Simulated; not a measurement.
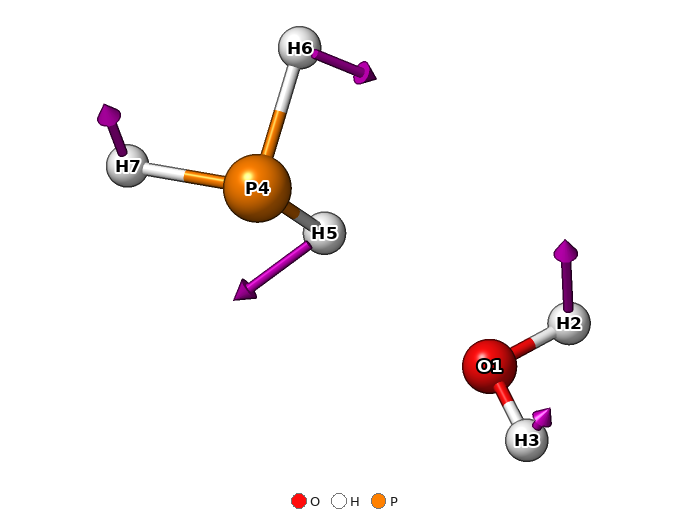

The arrows show one normal mode. Harmonic vibrations computed with RKS PBE0-D4/def2-TZVP at a stationary point of the same level.

Question: At what wavenumber does it lie?

Answer: 60 cm⁻¹; it is mode 3 of 15 counted from the lowest.

The PBE0-D4/def2-TZVP vibrational analysis behind this (7 atoms in its input) took 25 s on 2 threads of Arm Neoverse V2. The host was shared, so the time is rough. The program was a development build.
